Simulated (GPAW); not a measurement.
# PtS₂ and PtSe₂ side by side

PtS₂ and PtSe₂ in single layers of one structure, both from an LDA calculation by GPAW. They differ in one element alone, S and Se, which stand in one column of the periodic table. Each panel has its zero at its own valence-band top.

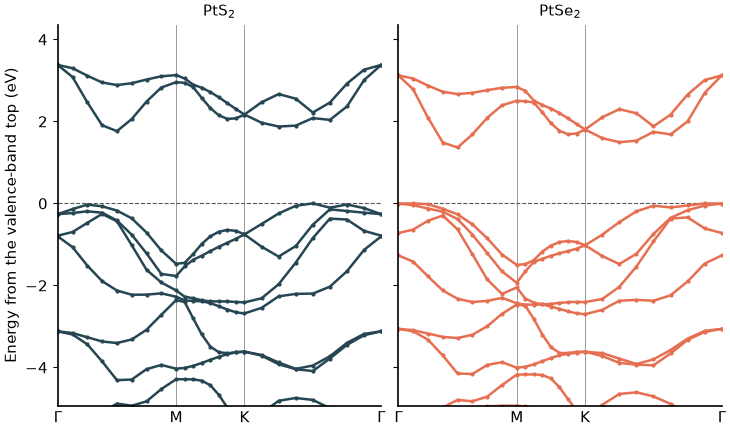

| compound | a (Å) | gap on the path (eV) | kind | valence top | conduction bottom |
| --- | --- | --- | --- | --- | --- |
| PtS₂ | 3.51 | 1.76 | indirect | between Γ and K (about 50 % of the way from Γ) | between M and Γ (about 50 % of the way from M) |
| PtSe₂ | 3.67 | 1.36 | indirect | between Γ and K (about 13 % of the way from Γ) | between Γ and M (about 50 % of the way from Γ) |

From PtS₂ to PtSe₂ the gap falls, from 1.76 to 1.36 eV. Both gaps are indirect on this path. Spin–orbit coupling is left out, which matters most for the heaviest of them.

Measured cost of this study's runs, whether or not they are used above (GPAW, LDA, 3 atoms, cutoff 450 eV), on shared hosts:

| run | formula | k-mesh | hardware | wall time |
| --- | --- | --- | --- | --- |
| SCF | PtS2 | 12×12×1 | 16 MPI ranks of Arm Neoverse V1 | 9.9 s |
| bands | PtS2 | – | 16 MPI ranks of Arm Neoverse V1 | 12 s |
| SCF | PtSe2 | 9×9×1 | 16 MPI ranks of Arm Neoverse V2 | 4.8 s |
| bands | PtSe2 | – | 16 MPI ranks of Arm Neoverse V2 | 6 s |

Each time is that of one step. Some steps read the files of earlier runs, which need not all be listed here.
